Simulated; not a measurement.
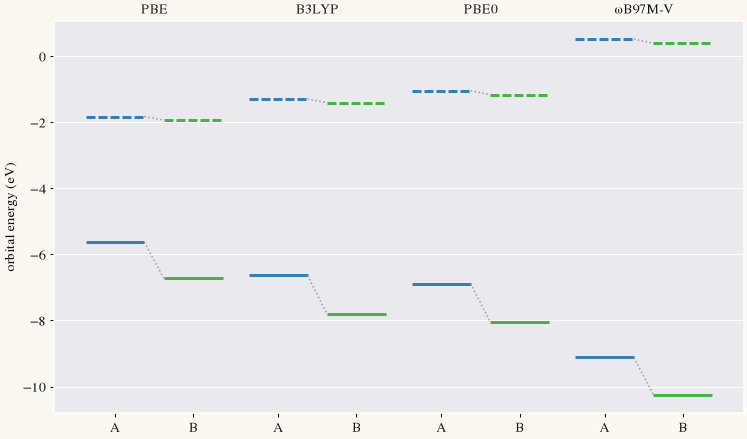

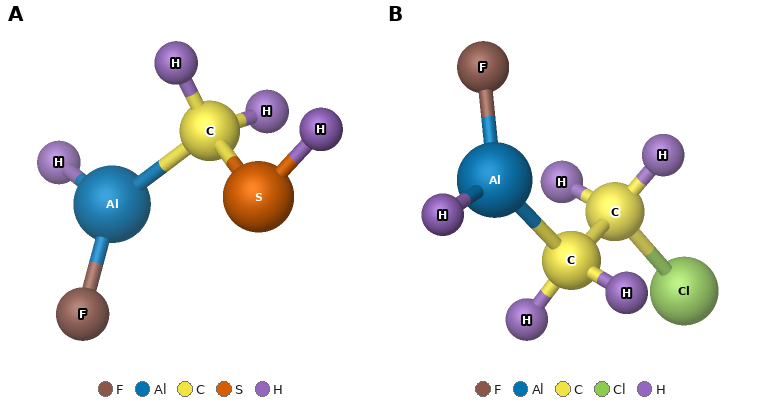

One change: A, CH₄AlFS (SMILES [F][AlH][CH2]S), becomes B, C₂H₅AlClF (SMILES [F][AlH][CH2]CCl). SH on C is replaced by CH₂Cl (bound through C). HOMO (solid) and LUMO (dashed) computed in def2-TZVPP at PBE0-D4/def2-TZVP geometries, both minima by their frequencies, gas phase. Empty levels above zero depend strongly on the basis.

Q: What does the change do to HOMO and LUMO?

A: PBE: the HOMO falls by 1.10 eV, the LUMO falls by 0.11 eV, and the separation goes from 3.80 to 4.79 eV. B3LYP: the HOMO falls by 1.18 eV, the LUMO falls by 0.12 eV, and the separation goes from 5.34 to 6.41 eV. PBE0: the HOMO falls by 1.17 eV, the LUMO falls by 0.12 eV, and the separation goes from 5.84 to 6.89 eV. ωB97M-V: the HOMO falls by 1.13 eV, the LUMO falls by 0.13 eV, and the separation goes from 9.64 to 10.65 eV.

Q: Do the functionals agree on the effect?

A: They agree on the direction for both levels; the HOMO shift lies between −1.18 and −1.10 eV and the LUMO shift between −0.13 and −0.11 eV, while the separations themselves differ by up to 5.9 eV between functionals.

Note: one conformer of each flexible molecule.
